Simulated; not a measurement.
**Magnetoresistance across the layers: Al(100) / 2 Fe(100) / 4 Al(100) / 2 Fe(100) / Al(100)**

Aim: conductance with parallel and antiparallel films against the spacer's thickness, first Al(100) / 2 Fe(100) / 4 Al(100) / 2 Fe(100) / Al(100).

Calculated with an electronic-structure code; plane-wave DFT, PBE, PAW files, collinear spin; ballistic transport by layer matching (Landauer), zero bias; PAW set soft_1.

In doubt: warnings of the run leave room for a lower electronic state, so energies may not be the lowest and differences between runs may mislead.

## Step 1: The structure

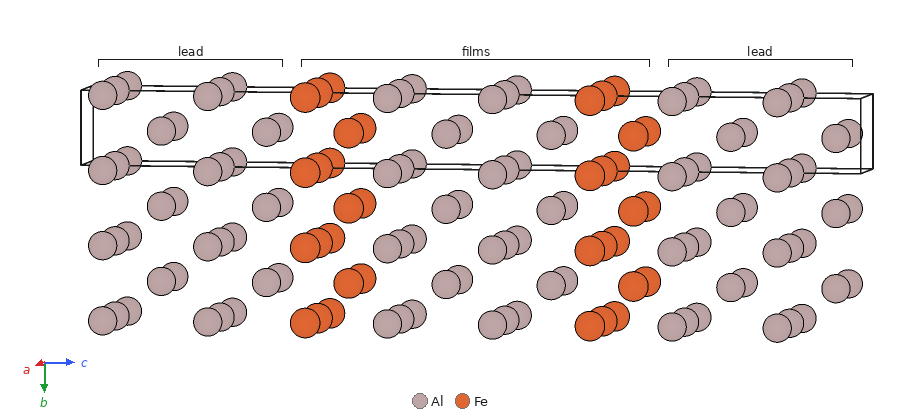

The starting structure, seen from the side, with the c axis across the page (aluminium light grey, iron orange). 2×3×1 cells are drawn. Some periodic images of atoms are drawn too.

The cell holds 16 atoms: 12 Al and 4 Fe. Cell: a = 2.862 Å, b = 2.862 Å, c = 30.037 Å, α = 90.0°, β = 90.0°, γ = 90.0°. It derives from Al and Fe. Regions: lead, 8 atoms (8 Al); films, 8 atoms (4 Fe and 4 Al). The structure is stacked along c, and the current runs across the ab planes.

## Step 2: Parallel, 4-layer spacer

Two magnetic films with parallel starting moments sit in the lead. A narrow smearing and a dense mesh are used since the coupling energy is a small difference of large numbers. Energies from -0.27 to 0.27 eV in steps of 0.036 eV cover the slope of the Fermi function at 300 K, so the program can form a conductance.

The input, input.yaml:

```yaml
crystal:
  lattice:
    - [2.862347037, 0.0, 0.0]
    - [0.0, 2.862347037, 0.0]
    - [0.0, 0.0, 30.0374680224]
  atoms:
    - { symbol: Al, position: [0.0, 0.0, 0.0336910055] }
    - { symbol: Al, position: [0.5, 0.5, 0.1010730165] }
    - { symbol: Al, position: [0.0, 0.0, 0.1684550274] }
    - { symbol: Al, position: [0.5, 0.5, 0.2358370384] }
    - { symbol: Fe, position: [0.0, 0.0, 0.2934550274], spin: 3.0 }
    - { symbol: Fe, position: [0.5, 0.5, 0.3413089945], spin: 3.0 }
    - { symbol: Al, position: [0.0, 0.0, 0.3989269835] }
    - { symbol: Al, position: [0.5, 0.5, 0.4663089945] }
    - { symbol: Al, position: [0.0, 0.0, 0.5336910055] }
    - { symbol: Al, position: [0.5, 0.5, 0.6010730165] }
    - { symbol: Fe, position: [0.0, 0.0, 0.6586910055], spin: 3.0 }
    - { symbol: Fe, position: [0.5, 0.5, 0.7065449726], spin: 3.0 }
    - { symbol: Al, position: [0.0, 0.0, 0.7641629616] }
    - { symbol: Al, position: [0.5, 0.5, 0.8315449726] }
    - { symbol: Al, position: [0.0, 0.0, 0.8989269835] }
    - { symbol: Al, position: [0.5, 0.5, 0.9663089945] }
magnetization:
  spin_polarized: true
kpoints:
  mp_grid: { grid: [14, 14, 1] }
hamiltonian:
  xc: pbe
  pseudopotentials: { kind: paw, paw: { folder: soft_1 } }
scf:
  occupations: { method: fermi_dirac, width: 0.05 }
output:
  transmission:
    leads: [[0, 1]]
    kmesh: [22, 22]
    e_range: [-0.27, 0.27]
    de: 0.036
  write_potential: true
  write_density: true
  volumetric_format: npy
```

Started as:

```
dft run input.yaml --threads 8 --pin off --max-ram 15360MiB --backend cpu --events-out ev --progress --plain --runs-dir out
```

Numbers of over 12 decimals in the logs are rounded to 6 here.

Output:

```text
Engine: dft, x86_64-unknown-linux-gnu
Pseudopotentials: kind: paw
Pseudopotential: Al, paw, valence charge 3, recommended cutoff 420 eV (normal), soft_1/Al.paw
Pseudopotential: Fe, paw, valence charge 16, recommended cutoff 420 eV (normal), soft_1/Fe.paw
Functional definition: PBE
  parameter kappa = 0.804
  parameter beta = 0.066725
  exchange = pbe_x(kappa = kappa, mu = beta*pi^2/3)
  correlation = pbe_c(beta = beta)
Crystal: 16 atoms, lattice volume = 246.098 Å³
Basis set: ecut = 420 eV, 4809 PW (Γ)
Bands: 72, of which v1, the nominal top of the filled ones, is band 50 counted from 1 (49 counted from 0)
Symmetry: 16 space group operations
Space group: P4/nmm (ITA 129), of the structure as read, at distance tolerance 6.3e-5 Å
Magnetic group: BNS 129.411 (UNI 1071), of the structure as read, at distance tolerance 6.3e-5 Å
k-points: 36 of 196
Non-local potential: Al, projectors of the file, l = 0: 2, l = 1: 2, l = 2: 1
Non-local potential: Fe, projectors of the file, l = 0: 3, l = 1: 2, l = 2: 3, l = 3: 1
PAW form: soft (Blöchl's): semilocal exchange-correlation on the pseudo side does not see the compensation charge
PAW one-centre angular grid: Al, 110 points (default); XC on 64 Gauss nodes
PAW one-centre angular grid: Fe, 590 points (default); XC on 64 Gauss nodes
Initial density: superposition of atomic densities (chi_scale 0.1, normalization cell)
Starting moments: Σ|m| = 12 μB on 4 of 16 sites
Initial wavefunctions: pseudopotential atomic-orbital guess
Functional: x = pbe(κ = 0.804, μ = 0.219515), c = pbe(β = 0.066725)
SCF iter   1: F=—  HF=-24370.836776 eV  |F-HF|=—  |Δ(HF+E_count)|=         —  Δρ=4.26e-2 (↑4.26e-2 ↓2.63e-2)  dr2=6.64e0  dr2_m=2.09e0  M=8.148 μB ∫|m|=9.067 μB  β_m=0.30  ethr=3.10e-3  ⟨swp⟩=7.6  Hψ=22075  notcnv=0  defer=33
Mixer restart at iter 1: flushing history
preconditioner: auto → Kerker (q_TF=auto, 2.348 Å⁻¹)  [metal: Δε(μ)=0.004 eV  Ē_g=6.152 eV  σ=0.050 eV  W_gap=0.02  n_scr=50 (ndim 8)  ℏωp=19.5 eV  f_vac=0.000  D(μ)=12.71/eV (n_scr^D=112)]
spin=Collinear: Kerker preconditioning applied to the charge; magnetization (m = ρ↑ − ρ↓) channel mixes plain (no charge-response kernel on spin).
SCF iter   2: F=—  HF=-24370.314464 eV  |F-HF|=—  |Δ(HF+E_count)|=   5.22e-1  Δρ=2.69e-2 (↑1.78e-2 ↓2.69e-2)  dr2=9.34e0  dr2_m=8.86e-1  M=8.126 μB ∫|m|=9.171 μB  β_m=0.49  ethr=3.10e-3  ⟨swp⟩=2.0  Hψ=6844  notcnv=0  defer=482
SCF iter   3: F=—  HF=-24371.953499 eV  |F-HF|=—  |Δ(HF+E_count)|=    1.64e0  Δρ=2.15e-2 (↑1.09e-2 ↓2.15e-2)  dr2=1.18e1  dr2_m=4.42e-1  M=7.798 μB ∫|m|=8.984 μB  β_m=0.64  ethr=3.10e-3  ⟨swp⟩=2.2  Hψ=6001  notcnv=0  defer=496
SCF iter   4: F=—  HF=-24373.064058 eV  |F-HF|=—  |Δ(HF+E_count)|=    1.11e0  Δρ=2.20e-2 (↑2.20e-2 ↓1.08e-2)  dr2=9.83e0  dr2_m=7.53e-2  M=7.686 μB ∫|m|=9.032 μB  β_m=0.56  ethr=3.10e-3  ⟨swp⟩=2.7  Hψ=8153  notcnv=0  defer=654
SCF iter   5: F=—  HF=-24372.392032 eV  |F-HF|=—  |Δ(HF+E_count)|=   6.72e-1  Δρ=9.45e-3 (↑1.82e-3 ↓9.45e-3)  dr2=2.53e-1  dr2_m=6.05e-2  M=7.679 μB ∫|m|=9.045 μB  β_m=0.78  ethr=3.10e-3  ⟨swp⟩=2.5  Hψ=7898  notcnv=0  defer=658
SCF iter   6: F=—  HF=-24372.559559 eV  |F-HF|=—  |Δ(HF+E_count)|=   1.68e-1  Δρ=4.84e-3 (↑4.84e-3 ↓1.94e-3)  dr2=4.87e-2  dr2_m=2.32e-2  M=7.923 μB ∫|m|=9.287 μB  β_m=0.89  ethr=2.53e-4  ⟨swp⟩=2.7  Hψ=8752  notcnv=0  defer=628
SCF iter   7: F=—  HF=-24372.548895 eV  |F-HF|=—  |Δ(HF+E_count)|=   1.07e-2  Δρ=2.53e-3 (↑2.53e-3 ↓1.24e-3)  dr2=8.61e-2  dr2_m=1.13e-3  M=7.958 μB ∫|m|=9.353 μB  β_m=0.95  ethr=4.87e-5  ⟨swp⟩=2.0  Hψ=7235  notcnv=0  defer=628
SCF iter   8: F=—  HF=-24372.546912 eV  |F-HF|=—  |Δ(HF+E_count)|=   1.98e-3  Δρ=2.01e-3 (↑2.01e-3 ↓1.34e-3)  dr2=2.73e-2  dr2_m=2.90e-4  M=7.973 μB ∫|m|=9.377 μB  β_m=0.65  ethr=4.87e-5  ⟨swp⟩=2.0  Hψ=7732  notcnv=0  defer=628
SCF iter   9: F=—  HF=-24372.544289 eV  |F-HF|=—  |Δ(HF+E_count)|=   2.62e-3  Δρ=2.04e-4 (↑1.15e-4 ↓2.04e-4)  dr2=6.00e-4  dr2_m=1.98e-5  M=7.975 μB ∫|m|=9.382 μB  β_m=0.81  ethr=2.73e-5  ⟨swp⟩=2.0  Hψ=7448  notcnv=0  defer=628
SCF iter  10: F=—  HF=-24372.544347 eV  |F-HF|=—  |Δ(HF+E_count)|=   5.76e-5  Δρ=4.57e-5 (↑3.08e-5 ↓4.57e-5)  dr2=3.42e-5  dr2_m=1.81e-7  M=7.979 μB ∫|m|=9.388 μB  β_m=0.86  ethr=6.00e-7  ⟨swp⟩=1.6  Hψ=6066  notcnv=0  defer=628
SCF iter  11: F=—  HF=-24372.544348 eV  |F-HF|=—  |Δ(HF+E_count)|=   1.71e-6  Δρ=1.92e-5 (↑7.57e-6 ↓1.92e-5)  dr2=3.25e-6  dr2_m=1.28e-7  M=7.979 μB ∫|m|=9.388 μB  β_m=0.93  ethr=3.42e-8  ⟨swp⟩=1.8  Hψ=6274  notcnv=0  defer=628
SCF iter  12: F=—  HF=-24372.544349 eV  |F-HF|=—  |Δ(HF+E_count)|=   1.10e-7  Δρ=9.07e-6 (↑5.90e-6 ↓9.07e-6)  dr2=1.03e-6  dr2_m=7.95e-9  M=7.979 μB ∫|m|=9.388 μB  β_m=0.89  ethr=3.25e-9  ⟨swp⟩=2.0  Hψ=6656  notcnv=0  defer=628
SCF iter  13: F=—  HF=-24372.544349 eV  |F-HF|=—  |Δ(HF+E_count)|=   6.90e-9  Δρ=4.01e-6 (↑2.45e-6 ↓4.01e-6)  dr2=1.02e-7  dr2_m=2.38e-9  M=7.979 μB ∫|m|=9.388 μB  β_m=0.95  ethr=1.03e-9  ⟨swp⟩=1.2  Hψ=5363  notcnv=0  defer=628
SCF iter  14: F=—  HF=-24372.544349 eV  |F-HF|=—  |Δ(HF+E_count)|=  8.73e-11  Δρ=1.04e-6 (↑5.64e-7 ↓1.04e-6)  dr2=6.75e-9  dr2_m=1.51e-10  M=7.979 μB ∫|m|=9.388 μB  β_m=0.93  ethr=1.02e-10  ⟨swp⟩=1.9  Hψ=6068  notcnv=0  defer=628
SCF iter  15: F=-24372.544349 eV  HF=-24372.544349 eV  |F-HF|=1.75e-9  |Δ(HF+E_count)|=  5.82e-11  Δρ=4.19e-7 (↑4.19e-7 ↓2.93e-7)  dr2=1.42e-9  dr2_m=4.27e-11  M=7.979 μB ∫|m|=9.388 μB  ethr=6.75e-12  ⟨swp⟩=9.8  Hψ=20476  notcnv=0
SCF 1 converged in 15 iterations: F = -24372.544349 eV  dr2 = 1.42e-9
  greatest PAW one-centre occupation: 1.001 electrons in one spin orbital (limit 2), on the Fe atom at site 11 (counted from 0), in its partial waves of l = 1
WARN: an SCF from antiferromagnetic starting moments (0.00, 0.00, 0.00, 0.00, -3.00, -3.00, 0.00, 0.00, 0.00, 0.00, 3.00, 3.00, 0.00, 0.00, 0.00, 0.00 Bohr magnetons, atom by atom) was not made, by what the run has read of turns of its moments that order reads lower: the deck asks for what bars it, or types moments that do (magnetization.spin_polarized, in the input reference, names some of the keys), or the run goes [...]
transmission: 620 of 6084 steps passed
transmission: 1228 of 6084 steps passed
[...]
transmission: 6084 of 6084 steps passed
SCF converged after 15 iterations
Magnetization: 7.9792 μB (53.9896 up, 46.0104 down)
Absolute magnetization: 9.3939 μB (∫|ρ↑−ρ↓|, with the PAW one-centre terms)
Spin contamination: 0.6334 ħ² per cell (⟨S²⟩ above its minimum at these occupations)
Per-site moments (μB) at R_I (Å): [(0.00177579, 1.180718), (-0.000381026, 1.180718), (0.00170762, 1.180718), (-0.051989, 1.098508), (2.112524, 1.024020), (2.106612, 1.024020), (-0.053543, 1.098508), (-0.011742, 1.180718), (-0.011742, 1.180718), (-0.053543, 1.098508), (2.106612, 1.024020), (2.112524, 1.024020), (-0.051989, 1.098508), (0.00170762, 1.180718), (-0.000381026, 1.180718), (0.00177579, 1.180718)]
Free energy (F): -24372.544349 eV
Harris-Foulkes:  -24372.544349 eV  (|F-HF|=1.75e-9)
Internal energy: -24372.460336 eV  (E = F + TS)
E sigma→0 (E₀):  -24372.502342 eV
Entropy (-TS):   -0.084013 eV (-5.251 meV/atom)
Fermi energy:    9.684487 eV
--- Per-component energies (eV) ---
  E_band       = -1212.988383
  E_kinetic    = 1589.146274
  E_local      = -47053.186290  (includes V_loc(G=0)·N_el)
  E_nonlocal   = 1281.332551
  E_hartree    = 22616.318714
  E_xc         = -891.995184
  E_vxc        = -914.740233  (∫ρ·V_xc dr)
  E_paw        = -11163.421447  (= ΣΔE_a)
  E_vpaw       = -1348.164636  (= ΣTr[D̂ρ^β])
  E_aug_tail   = -0.004127  (compensation charges beyond the density's cutoff)
  E_ewald      = 9249.349174
  E_smearing   = -0.084013  (= −TS)
  E_closure    = 0.000000  (closes the sum)
  Σ components = -24372.544349   (vs F -24372.544349, Δ=0.00e0)
--- Band table (eV; the first three rows and the last of 72) ---
  k-point 0 ↑: bands = [... 46 lower, 8.7965, 8.7965, 9.2124, 9.2358, 9.2358, 10.1895, 10.3876, 12.6361, ... 18 higher]
  k-point 1 ↑: bands = [... 46 lower, 8.8562, 8.8562, 9.2094, 9.2094, 9.2562, 10.2878, 10.4767, 12.7254, ... 18 higher]
  k-point 2 ↑: bands = [... 46 lower, 8.9777, 8.9777, 9.1470, 9.1470, 9.3803, 10.5348, 10.7101, 11.4053, ... 18 higher]
  k-point 35 ↓: bands = [... 46 lower, 9.3214, 9.3214, 9.4706, 9.4706, 9.6504, 9.6504, 9.7328, 9.7328, ... 18 higher]
--- Transmission ---
  basis      : 69 plane waves across, 39 finite elements along
  points     : 78, standing for a mesh of 22 x 22
  filling    : by the input's occupations and mesh, since the crystals that have channels conduct as metals do. If one of these is a semiconductor, that mesh has misplaced its level
  energies   : 16 from -0.270000 to 0.270000 eV about the Fermi level, 0.036000 eV apart; the leads are filled to 0.000000 eV, and channels, transmission and decay are at 0.018000 eV
  crystal 0  : Al1, at the sites [0, 1], period 2.0240 Å, over 16.19 Å; its Hamiltonian steps by up to 18.7 meV
    offset         : up to 0.0000 Å between an atom of the period and one for which it stands
    filled         : 15.3 meV under the level at which it is neutral
    channels       : 1.688017e0 up, 1.688017e0 down
    conductance    : 1.5717e15 S/m² at 300 K; may be off by some 0.0 % by where its bands' edges are placed, 6.2 % from the k-mesh, 0.2 % from the distance to neutral
    slowest decay  : 0.0300 /Å at (0.5000, 0.4545)
  junction   : crystal 0 to crystal 0, 0.70 to 28.71 Å
    transmission   : 4.723910e-1 up, 3.572660e-1 down
    conductance    : 3.8687e14 S/m² at 300 K (4.3098e14 on every other point, 3.8781e14 on every other energy)
    error estimate : 0.2 % from the energy spacing and 0.0 % from band edges of the leads and from resonances (wavevectors taken as independent; lower de), 12.1 % from the k-mesh, 17.8 % from the steps of its leads' Hamiltonians or their offsets (lay more layers), 0.0 % from the distance to neutral
    resistance     : 1.9354e-3 Ω µm² beyond half of each lead's own
```

Wall time 2 min (8 threads of Intel Xeon at 2.70GHz, shared host); peak memory 1.6 GiB.

The column dr2 measures how far the density is from self-consistency, as an energy; F and HF (Harris–Foulkes) agree once it is small.

Numbers from this step:

```
free energy                                                                : -24372.5443 eV
energy at zero smearing                                                    : -24372.5023 eV
Fermi energy                                                               : 9.684 eV
magnetization                                                              : 7.979 μB
absolute magnetization                                                     : 9.394 μB
cell area                                                                  : 8.193 Å²
step of the lead's potential                                               : 18.7 meV
ballistic conductance of the lead                                          : 1.57e15 S/m²
estimated errors of the lead's conductance                                 : 0, 6.2, 0.2 % (band edges, k-mesh, distance from neutral)
lead conductance per cell                                                  : 1.662 G₀
conductance of the junction                                                : 3.87e14 S/m²
junction conductance per cell                                              : 0.4091 G₀
estimated errors of the junction's conductance                             : 0.2, 0, 12.1, 17.8, 0 % (energy step, band edges, k-mesh, leads' steps, distance from neutral)
area resistance that the stack adds (contact term taken off, spin by spin) : 1.935 fΩ m²
```

Per spin. Transmission, zone mean against energy, zero at the Fermi level:

```
energy (eV)   T up  T down
     -0.270  0.395   0.419
     -0.234  0.398   0.426
     -0.198  0.445   0.457
     -0.162  0.424   0.411
     -0.126  0.441   0.388
     -0.090  0.455   0.393
     -0.054  0.434   0.359
     -0.018  0.463   0.356
      0.018  0.472   0.357
      0.054  0.448   0.348
      0.090  0.480   0.344
      0.126  0.512   0.333
      0.162  0.523   0.313
      0.198  0.514   0.267
      0.234  0.512   0.221
      0.270  0.534   0.214
```

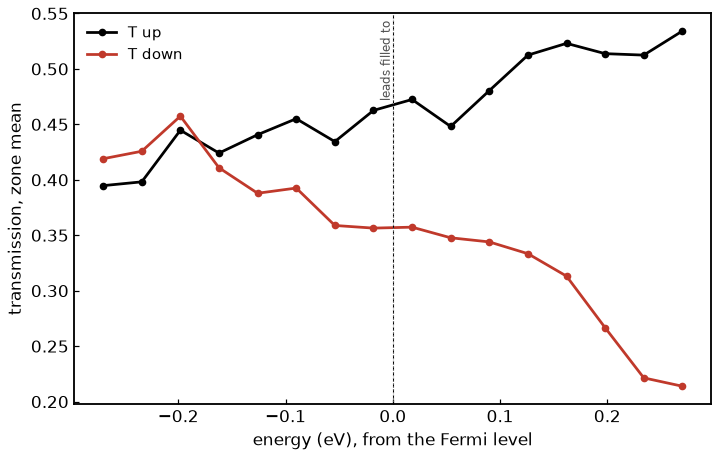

Transmission, zone mean, plotted against energy.

Per spin. Open channels, zone mean against energy, zero at the Fermi level:

```
energy (eV)  lead up  lead down
     -0.270     1.54       1.54
     -0.234     1.54       1.54
     -0.198     1.58       1.55
     -0.162     1.66       1.63
     -0.126     1.65       1.65
     -0.090     1.61       1.61
     -0.054     1.64       1.64
     -0.018     1.69       1.69
      0.018     1.69       1.69
      0.054     1.62       1.62
      0.090     1.65       1.65
      0.126     1.65       1.65
      0.162     1.67       1.67
      0.198     1.62       1.63
      0.234     1.63       1.62
      0.270     1.64       1.63
```

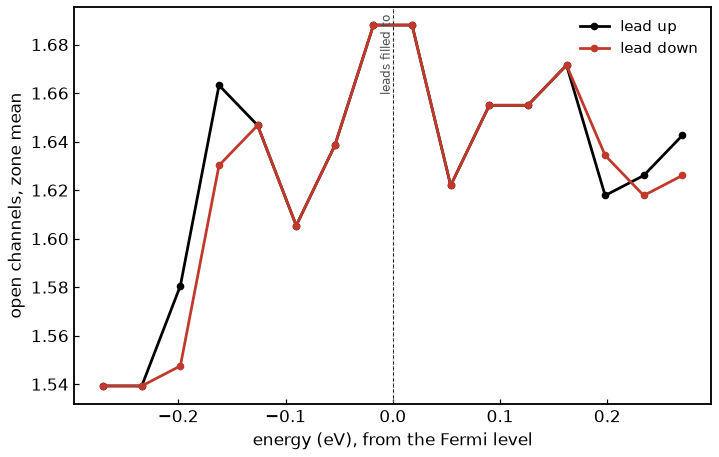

Open channels, zone mean against energy.

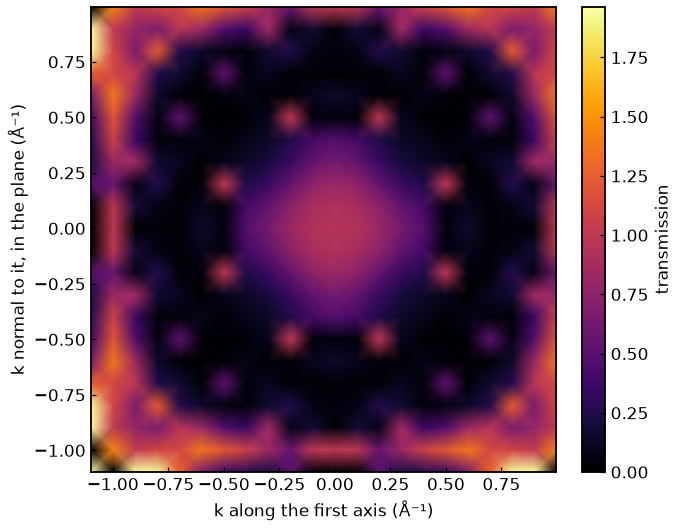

Transmission over k1 and k2. At -0.0180 eV from the Fermi level (the log's summary may quote the solved energy on the other side of it), spin up.

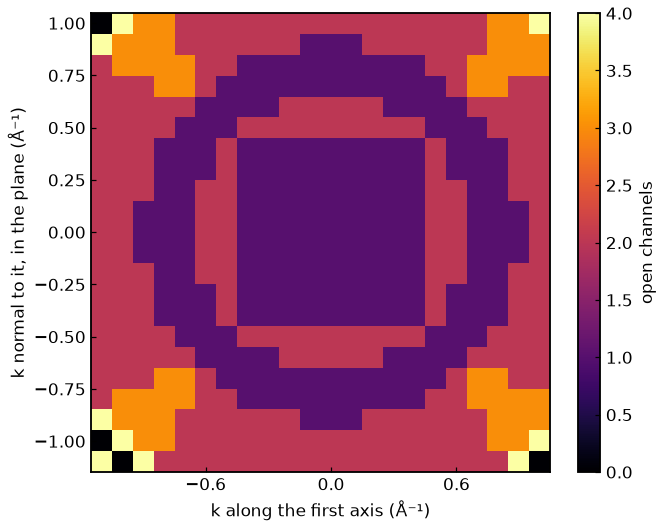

Open channels over k1 and k2. At -0.0180 eV from the Fermi level (the log's summary may quote the solved energy on the other side of it), spin up.

The lead's potential steps by 19 meV from period to period, small in itself. The program estimates the junction's conductance to 12 % from the k-mesh, 0 % from the leads' distance from neutral and 18 % from their steps.

By hand: 1/G − 1/G_lead = 1/0.3869 − 1/1.572 = 1.95 fΩ m² with G in 10¹⁵ S/m².

[end of part 1 of 3]

[Logs are printed without paths, hosts, clocks, repeated set-up lines and the standing remarks that a program may print on its own settings, such as how far it seeks lower states.]

[Hosts, paths, dates, database ids (printed as entryN), source tags and the programs' standing remarks are cut or masked in the printed files.]
